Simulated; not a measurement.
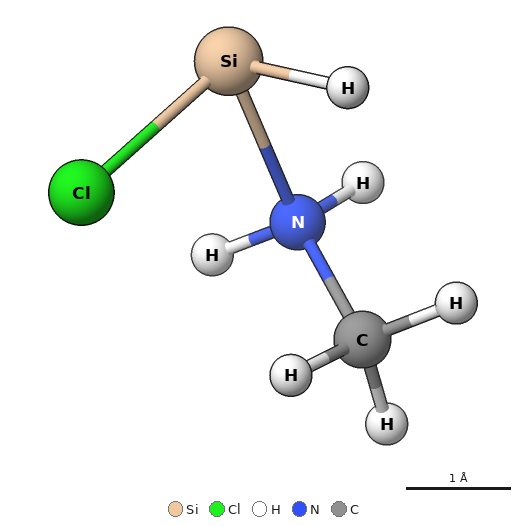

The picture shows a molecular structure as a ball-and-stick model.

> Which formula does it have?

CH₆ClNSi, 10 atoms: 1 carbon, 6 hydrogen, 1 chlorine, 1 nitrogen and 1 silicon.

> Give the symmetry (Schoenflies symbol).

C1.

> How many sets of symmetry-equivalent atoms are there?

10: 1 Si, 1 Cl, 1 H, 1 N, 1 C, 1 H, 1 H, 1 H, 1 H, 1 H.

> Count the bonded pairs by element.

3 C–H, 2 N–H, 1 Cl–Si, 1 C–N, 1 N–Si, 1 Si–H. Sticks follow a distance rule.

The parts below concern this one geometry. Atoms keep their numbers from picture to picture. Computed geometry: PBE0-D4/def2-TZVP optimisation.

Geometry

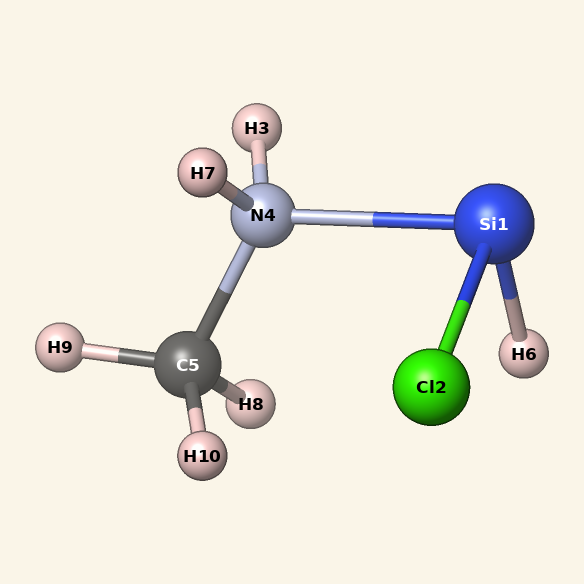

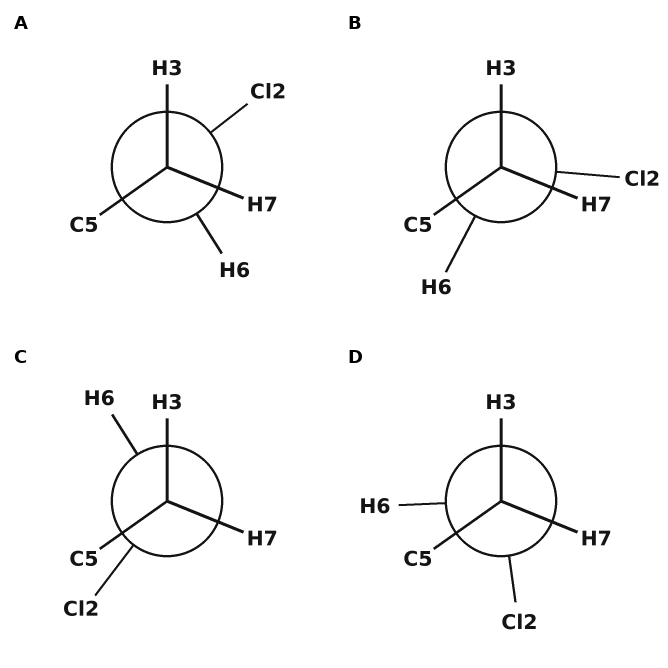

Atoms fade into the background with distance from the viewer. Bonds that would overlap in a projection are set slightly apart.

> Which Newman projection shows the view along N4–Si1, with N4 in front?

D. The torsion angle C5–N4–Si1–Cl2 is −63°, synclinal (gauche).

Dipole moment

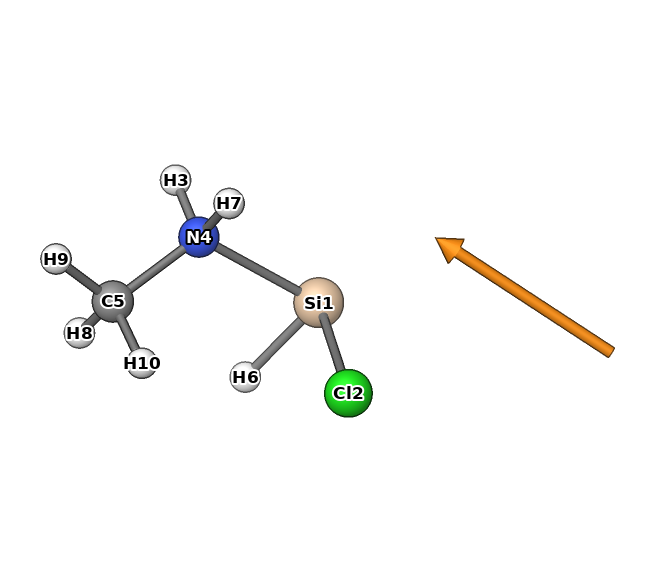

The arrow beside the molecule shows the direction of the dipole moment, from the negative to the positive end (its length means nothing). Method: RKS PBE0-D4/def2-TZVP.

> How large is the dipole moment?

5.89 D; it points from the side of Cl2 to the side of H9 (the outermost atoms at the two ends).

Electronic properties

Method: RKS PBE0-D4/def2-TZVPP.

> What is the dispersion correction?

−18.9 kJ/mol.

> What is the HOMO energy (Kohn–Sham orbital)?

−5.60 eV.

> What is the LUMO energy (Kohn–Sham orbital)?

−0.34 eV.

Charges

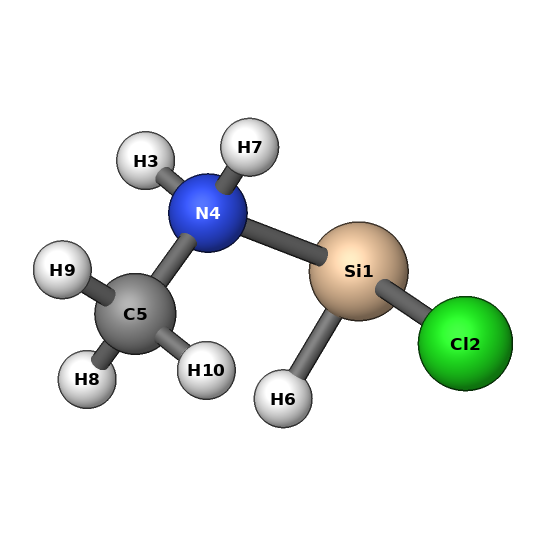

The questions are on Mulliken charges. Properties computed with RKS PBE0-D4/def2-TZVP.

List the Mulliken charges.

```json
{"atom": "Si1", "value (e)": "0.04"}
{"atom": "Cl2", "value (e)": "−0.35"}
{"atom": "H3", "value (e)": "0.26"}
{"atom": "N4", "value (e)": "−0.32"}
{"atom": "C5", "value (e)": "−0.30"}
{"atom": "H6", "value (e)": "−0.06"}
{"atom": "H7", "value (e)": "0.27"}
{"atom": "H8", "value (e)": "0.16"}
{"atom": "H9", "value (e)": "0.14"}
{"atom": "H10", "value (e)": "0.18"}
```

Vibrations

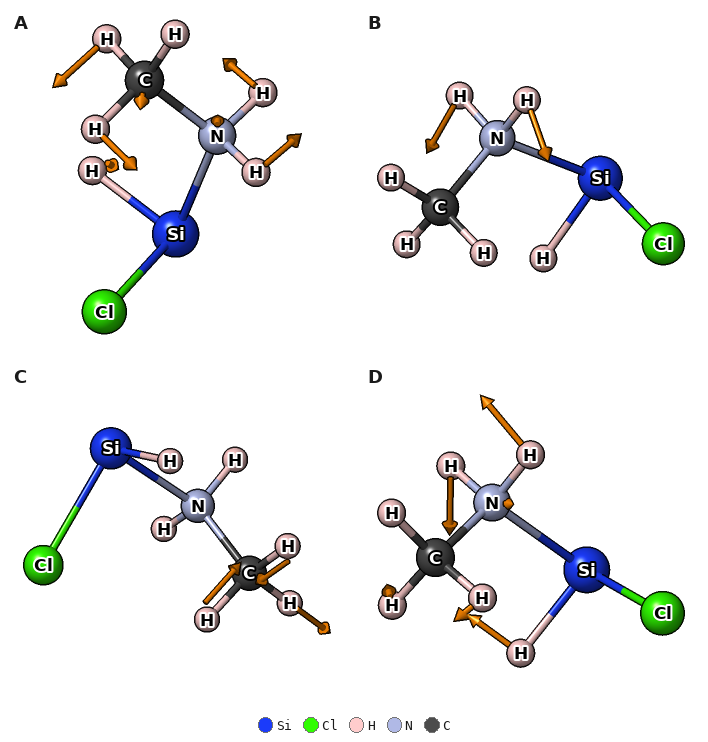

4 normal modes of one molecule or complex, as arrows. Harmonic vibrations computed with RKS PBE0-D4/def2-TZVP at a stationary point of the same level.

> Match the panels to the wavenumbers 81 cm⁻¹, 636 cm⁻¹, 1630 cm⁻¹, 3153 cm⁻¹.

A: 81 cm⁻¹, a torsion or out-of-plane motion in which bond lengths and bond angles hardly change
B: 1630 cm⁻¹, H–N–H bending
C: 3153 cm⁻¹, out-of-phase stretching of 3 C–H bonds
D: 636 cm⁻¹, H–N–Si bending

Mulliken values depend strongly on the basis set and can even reverse the polarity of a bond.

Wall-clock times with 10 atoms in the input: PBE0-D4/def2-TZVPP, 2.6 s; PBE0-D4/def2-TZVP, 33 s; PBE0-D4/def2-TZVP vibrational analysis, 1.8 min. They ran on 4 threads of Arm Neoverse V1. Launch command: `dft run in.yaml --threads 4 --pin off --events-out ev --progress --plain --max-ram 9574MiB`. The times give a sense of scale, and aren't a controlled comparison. The hosts were shared with other jobs. The program was a development build.
